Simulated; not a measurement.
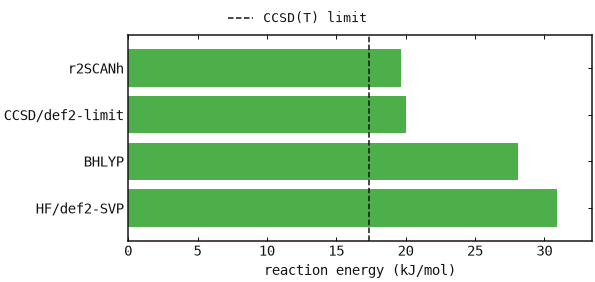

Electronic reaction energy of CH₅NSSi (N[SiH]1CS1) + C₂H₅ClGe (C[CH2][Ge][Cl]) [singlet] → CH₃ClSSi (Cl[SiH]1CS1) + C₂H₇GeN (C[CH2][Ge][NH2]) [singlet] (SMILES in brackets) at several levels (functionals in def2-TZVPP unless a basis is named), isolated molecules at PBE0-D4 triple-zeta geometries, minima by their frequencies, no zero-point or thermal terms. The line is frozen-core CCSD(T) at the basis limit (MP2 extrapolated from triple and quadruple zeta, plus CCSD(T) less MP2 in a smaller set). The distance of HF/def2-SVP to the limit includes basis error.

Question: What do zero-point energy and temperature add?

Answer: Zero-point change 2.6 kJ/mol; at 298.15 K and 1 bar the CCSD(T) limit plus thermal terms gives an enthalpy of reaction of 18.7 and a free energy of 21.8 kJ/mol (harmonic PBE0-D4 modes, ideal gas).

Question: Give the values.

Answer:
| level | kJ/mol | less CCSD(T) limit |
| --- | --- | --- |
| r2SCANh | 19.7 | 2.3 |
| CCSD/def2-limit | 20.0 | 2.7 |
| BHLYP | 28.1 | 10.7 |
| HF/def2-SVP | 30.9 | 13.6 |
| CCSD(T) limit | 17.4 | 0.0 |

Known limits of this run: no scalar relativity up to krypton; outer-core shells are correlated without core-valence functions, which makes the correlated values less sure; one conformer of each flexible molecule.
